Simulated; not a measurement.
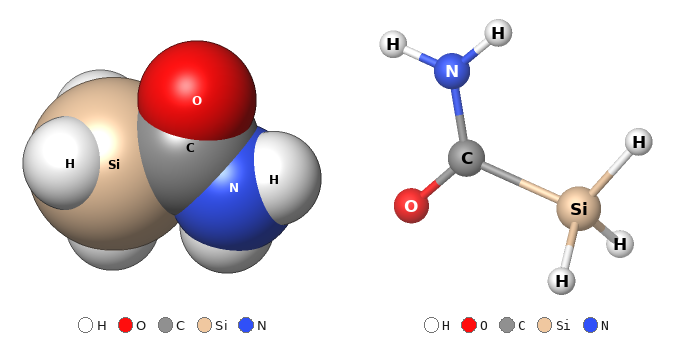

(Drawn from a calculation with the program.)

The same structure drawn twice, from different directions.

Describe the molecule.

Formula CH₅NOSi. This geometry has Cs symmetry. Coordination: 1 C trigonal planar; 1 Si tetrahedral; 1 N trigonal planar.

Run time: the PBE0-D4/def2-TZVP run behind this (9 atoms in its input) took 23 s (wall time) on 4 threads of Intel Xeon Platinum 8175M. The host was shared, so the time is rough. The program was a development build.
